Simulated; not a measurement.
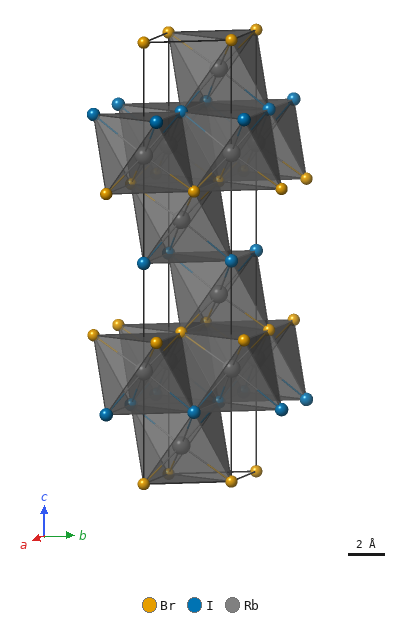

The structure (polyhedral view of the cell 3 times as large as that of the calculation, set on its symmetry axes, seen slightly off an axis; polyhedra are completed across the faces of the cell). An atom can appear more than once, as a periodic image.

# Rb2IBr: single-point calculation

Rb2IBr (R-3m, 4 atoms in the cell), computed with DFT, r2SCAN, plane waves, norm-conserving potentials, no spin polarisation.

The structure was built on a prototype by a generator; it need not be a known phase. The geometry comes from this level: r2SCAN. It belongs to a series of runs on one base structure; here: hamiltonian.pseudopotentials = nc.

**Input file**
```yaml
crystal:
  lattice:
    - [2.5267563802, 1.4588234762, 8.285488381]
    - [-2.5267563802, 1.4588234762, 8.285488381]
    - [0.0, -2.9176469525, 8.285488381]
  atoms:
    - { symbol: Br, position: [1.0, 0.0, 0.0] }
    - { symbol: I, position: [0.5, 0.5, 0.5] }
    - { symbol: Rb, position: [0.2557323132, 0.2557323132, 0.2557323132] }
    - { symbol: Rb, position: [0.7442676868, 0.7442676868, 0.7442676868] }
kpoints:
  mp_grid: { grid: [4, 4, 4] }
hamiltonian:
  xc: r2scan
  pseudopotentials: { kind: nc }
scf:
  occupations: { method: fixed }
  n_extra_bands: 5
output:
  forces: true
  stress: true
  eigenvalues: true
```

Machine: 4 threads of Arm Neoverse N1, 112 GiB of memory available, shared host.

Command:
```bash
dft run input.yaml --threads 4 --pin off --max-ram 3686MiB --backend cpu --events-out ev --progress --plain --runs-dir out
```

**Log**
```
basis.fft_grid_basis auto: the FFT boxes are laid along the combinations [[1, 0, -1], [0, 1, -1], [0, 0, 1]] of the cell's own vectors, 5.054, 5.054 and 8.784 Å long. The dense box has 60×60×108 points. Along the cell's own vectors, as sized, it would have 108×108×108, 3.24 times as many. Of the 12 symmetry operations that the crystal satisfies within crystal.symmetry.tolerance (time reversal apart; of a slab, those that keep its plane) the dense box along the cell's own vectors carries 12, and the one as laid loses 8 of those. basis.fft_grid_basis: typed keeps the cell's own vectors: state it where this run's energies or levels are differenced outside the engine with another run's, or held beside a run that keeps those vectors.
scf.n_extra_bands = 5 over 21 filled bands (N_el = 42.0): the run solves 26 bands
Engine: dft, aarch64-unknown-linux-gnu
Pseudopotentials: kind: nc
Pseudopotential: Br, nc, valence charge 7, recommended cutoff 600 eV (normal), Br.nc.paw
Pseudopotential: I, nc, valence charge 17, recommended cutoff 1230 eV (normal), I.nc.paw
Pseudopotential: Rb, nc, valence charge 9, recommended cutoff 840 eV (normal), Rb.nc.paw
Functional definition: r2SCAN
  parameter k0 = 0.174
  parameter k1 = 0.065
  parameter a1 = 4.9479
  exchange = r2scan_x(k0 = k0, k1 = k1, a1 = a1)
  correlation = r2scan_c
Crystal: 4 atoms, lattice volume = 183.246 Å³
Basis set: ecut = 1230 eV, 17921 PW (Γ), FFT grids on a1−a3, a2−a3, a3, exchange–correlation on 240×240×432 points (64 copies of the dense FFT grid, shifted against one another)
Bands: 26, of which v1, the nominal top of the filled ones, is band 21 counted from 1 (20 counted from 0)
Symmetry: 12 space group operations
Space group: R-3m (ITA 166), of the structure as read, at distance tolerance 5.7e-5 Å
k-points: 13 of 64
Non-local potential: Br, projectors of the file, l = 0: 2, l = 1: 2, l = 2: 2, l = 3: 1
Non-local potential: I, projectors of the file, l = 0: 3, l = 1: 3, l = 2: 2, l = 3: 1
Non-local potential: Rb, projectors of the file, l = 0: 2, l = 1: 2, l = 2: 2, l = 3: 1
Initial density: superposition of atomic densities (chi_scale 0.1, normalization cell, long waves kept (reshape's long-wave potential 0.04 eV rms))
Initial wavefunctions: pseudopotential atomic-orbital guess
Functional: x = r2scan, c = r2scan; τ floored in thin density (d = 2e-4 eV/Å³)
SCF iter   1: F=—  HF=-5550.174062 eV  |F-HF|=—  |Δ(HF+E_count)|=         —  Δρ=3.32e-2  dr2=4.21e0  dr2_τ=1.18e0  ethr=3.10e-3  ⟨swp⟩=6.8  Hψ=1461  notcnv=0  defer=39
preconditioner: auto → Resta (q_TF=auto, 2.134 Å⁻¹)  ε∞=2.3  [insulator: Δε(μ)=2.663 eV  Ē_g=12.951 eV  n_scr=28 (ndim 8)  ℏωp=14.5 eV  f_vac=0.000  ε∞_Penn≈2.3]
SCF iter   2: F=—  HF=-5548.524890 eV  |F-HF|=—  |Δ(HF+E_count)|=    1.65e0  Δρ=1.18e-2  dr2=5.75e-1  dr2_τ=7.58e-1  ethr=3.10e-3  ⟨swp⟩=5.8  Hψ=928  notcnv=0  defer=33
SCF iter   3: F=—  HF=-5548.289371 eV  |F-HF|=—  |Δ(HF+E_count)|=   2.36e-1  Δρ=3.88e-3  dr2=3.49e-2  dr2_τ=3.08e-2  ethr=1.37e-3  ⟨swp⟩=4.4  Hψ=621  notcnv=0  defer=37
SCF iter   4: F=—  HF=-5548.299343 eV  |F-HF|=—  |Δ(HF+E_count)|=   9.97e-3  Δρ=8.47e-4  dr2=1.95e-3  dr2_τ=9.80e-3  ethr=8.31e-5  ⟨swp⟩=4.0  Hψ=705  notcnv=0  defer=39
SCF iter   5: F=—  HF=-5548.300309 eV  |F-HF|=—  |Δ(HF+E_count)|=   9.67e-4  Δρ=1.92e-4  dr2=6.12e-5  dr2_τ=1.72e-5  ethr=4.64e-6  ⟨swp⟩=3.8  Hψ=557  notcnv=0  defer=39
SCF iter   6: F=—  HF=-5548.300220 eV  |F-HF|=—  |Δ(HF+E_count)|=   8.91e-5  Δρ=4.31e-5  dr2=3.41e-6  dr2_τ=1.36e-6  ethr=1.46e-7  ⟨swp⟩=2.0  Hψ=551  notcnv=0  defer=39
SCF iter   7: F=—  HF=-5548.300221 eV  |F-HF|=—  |Δ(HF+E_count)|=   5.00e-7  Δρ=1.05e-5  dr2=1.31e-7  dr2_τ=4.58e-7  ethr=8.13e-9  ⟨swp⟩=2.0  Hψ=510  notcnv=0  defer=39
SCF iter   8: F=-5548.300221 eV  HF=-5548.300221 eV  |F-HF|=4.47e-10  |Δ(HF+E_count)|=   8.18e-8  Δρ=2.04e-6  dr2=4.38e-9  dr2_τ=3.04e-8  ethr=2.38e-10  ⟨swp⟩=20.5  Hψ=3325  notcnv=0
SCF 1 converged in 8 iterations: F = -5548.300221 eV  dr2 = 4.38e-9
```

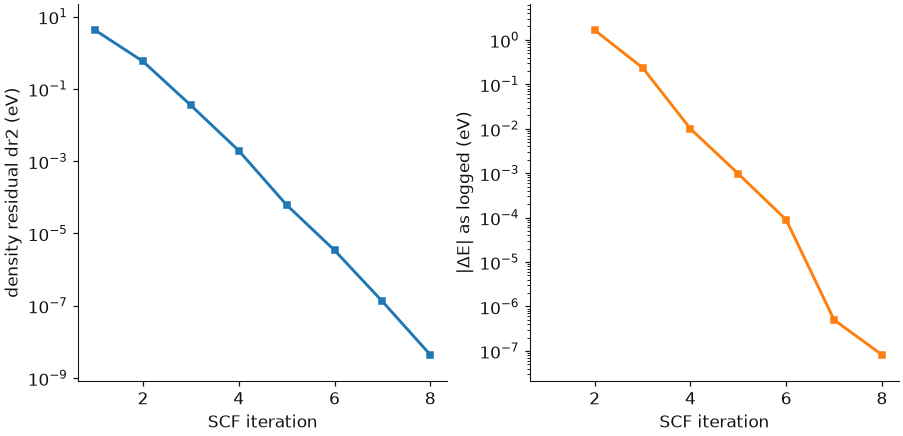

Convergence of the self-consistent field: density residual dr2 and size of the energy change against the SCF iteration. The residual falls at every step.

```
SCF converged after 8 iterations
Free energy (F): -5548.300221 eV
Harris-Foulkes:  -5548.300221 eV  (|F-HF|=4.47e-10)
Internal energy: -5548.300221 eV  (E = F + TS)
E sigma→0 (E₀):  -5548.300221 eV
Fermi energy:    1.543423 eV
--- Per-component energies (eV) ---
  E_band       = -641.787014
  E_kinetic    = 2419.153100
  E_local      = -4483.028678  (includes V_loc(G=0)·N_el)
  E_nonlocal   = -757.658742
  E_hartree    = 1529.588996
  E_xc         = -1585.291884
  E_vxc        = -952.384649  (∫ρ·V_xc dr)
  E_vtau       = 72.957121  (kinetic-family band-sum trace: ∫τ·v_τ [+ j·A + Jᵃ·Aᵃ] dr)
  E_ewald      = -2671.063013
  E_smearing   = -0.000000  (= −TS)
  E_closure    = 0.000000  (closes the sum)
  Σ components = -5548.300221   (vs F -5548.300221, Δ=0.00e0)
--- Forces (eV/Å), atoms counted from 1 ---
  atom   1  Br    -0.00000000    -0.00000000     0.00000000
  atom   2  I     -0.00000000     0.00000000    -0.00000000
  atom   3  Rb     0.00000000    -0.00000000     0.00186601
  atom   4  Rb     0.00000000     0.00000000    -0.00186601
  max |Σ_I F_I| component: 3.53e-30 eV/Å
--- Stress (GPa, compression-positive) ---
        0.022577       0.000000       0.000000
        0.000000       0.022577       0.000000
        0.000000       0.000000       0.014587
  P = ⅓ Tr σ = 0.0199 GPa (0.199 kbar)
--- Band table (eV; the first three rows and the last of 13) ---
  k-point 0: bands = ["-41.8780", "-41.8780", "-41.8775", "-41.8694", "-41.8694", "-24.3546", "-24.3487", "-11.6145", "-9.1818", "-7.8802", "-7.8802", "-7.8749", "-7.8745", "-7.8745", "-7.7214", "0.2338", "0.6987", "0.6987", "1.2989", "1.5434", "1.5434", "5.9099", "7.8780", "8.5978", "8.5978", "8.6958"]
  k-point 1: bands = ["-41.8780", "-41.8780", "-41.8775", "-41.8694", "-41.8694", "-24.3520", "-24.3479", "-11.6080", "-9.1489", "-7.9431", "-7.8959", "-7.8835", "-7.8825", "-7.8600", "-7.7463", "0.4324", "0.5402", "0.6887", "1.1024", "1.2015", "1.4447", "6.9218", "7.9490", "8.2656", "8.8808", "9.3526"]
  k-point 2: bands = ["-41.8780", "-41.8780", "-41.8775", "-41.8694", "-41.8694", "-24.3487", "-24.3478", "-11.6016", "-9.1149", "-7.9448", "-7.9135", "-7.9099", "-7.8921", "-7.8877", "-7.7695", "0.3540", "0.6593", "0.6757", "0.7668", "1.1306", "1.3560", "7.6580", "7.7670", "8.4192", "8.9205", "9.6789"]
  k-point 12: bands = ["-41.8780", "-41.8780", "-41.8775", "-41.8694", "-41.8694", "-24.3532", "-24.3501", "-11.6145", "-9.1824", "-7.8801", "-7.8801", "-7.8746", "-7.8746", "-7.8741", "-7.7217", "0.4986", "0.7236", "0.7236", "0.9107", "1.5060", "1.5060", "6.9658", "7.2350", "8.0972", "8.8134", "9.2799"]
```

**Key numbers**

```json
{"quantity": "outcome", "value": "converged"}
{"quantity": "space group (tolerance 0.01 Å)", "value": "R-3m (166)"}
{"quantity": "electrons treated", "value": "42"}
{"quantity": "free energy", "value": "−5548.3002 eV"}
{"quantity": "Fermi energy", "value": "1.543 eV"}
{"quantity": "gap on the k-point mesh", "value": "4.37 eV"}
{"quantity": "pressure", "value": "0.02 GPa"}
{"quantity": "largest force (length of the vector)", "value": "0.002 eV/Å"}
{"quantity": "wall time", "value": "26 s (CPU time 1.7 min)"}
{"quantity": "peak memory", "value": "2.6 GiB"}
```

**Remarks**

Settings chosen away from the usual ones: hamiltonian.pseudopotentials = nc.
